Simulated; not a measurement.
The calculation's input:

```
crystal:
  periodic: [false, false, false]
  atoms:
    - { symbol: "N", position_ang: [-0.7955, 2.25, 0.2745] }
    - { symbol: Si, position_ang: [-0.3732, 0.7906, -0.3566] }
    - { symbol: S, position_ang: [1.06938, 1.31772, -1.77308] }
    - { symbol: Si, position_ang: [1.20779, -0.65235, -2.63502] }
    - { symbol: H, position_ang: [-1.2019, 2.1402, 1.1848] }
    - { symbol: H, position_ang: [-1.6156, 2.6764, -0.288] }
    - { symbol: H, position_ang: [-1.58919, 0.1672, -0.96063] }
    - { symbol: H, position_ang: [0.20935, -0.00247, 0.68604] }
    - { symbol: H, position_ang: [1.69422, -1.5253, -1.49421] }
    - { symbol: H, position_ang: [2.27855, -0.64569, -3.6569] }
    - { symbol: H, position_ang: [-0.03816, -1.09055, -3.11689] }
basis:
  gaussian: { orbitals: "6-31G*" }
hamiltonian:
  xc: revpbe
relax:
  f_tol: 0.015
  max_steps: 40
output:
  orbitals: {}
```

Launched as:

```sh
dft run input.yaml --threads 1 --pin off --max-ram 2048MiB --backend cpu --events-out ev --progress --plain --runs-dir out
```

The fields are those of the relaxed geometry.

Level of theory: RKS revPBE/6-31G* in the program.

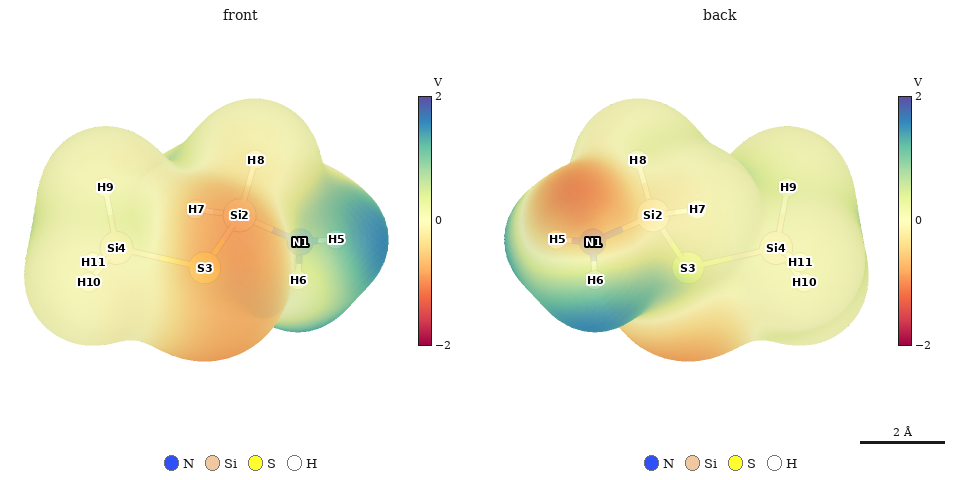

H7NSSi2 (SMILES N[SiH2]S[SiH3]). The electrostatic potential painted on the density surface at 0.001 e/bohr³, seen from the front and from behind; the colour scale runs from red (negative) to blue (positive).

Describe the electrostatic potential map.

Answer. The most negative region (about −1.0 V) lies over N1, the most positive (about +1.6 V) over H5 and H6. N1 is a likely acceptor of a hydrogen bond.

Time and hardware: the revPBE/6-31G* relaxation behind this (11 atoms in its input) needed 2.1 min (wall time) on one thread (processor not recorded). The program was a development build.
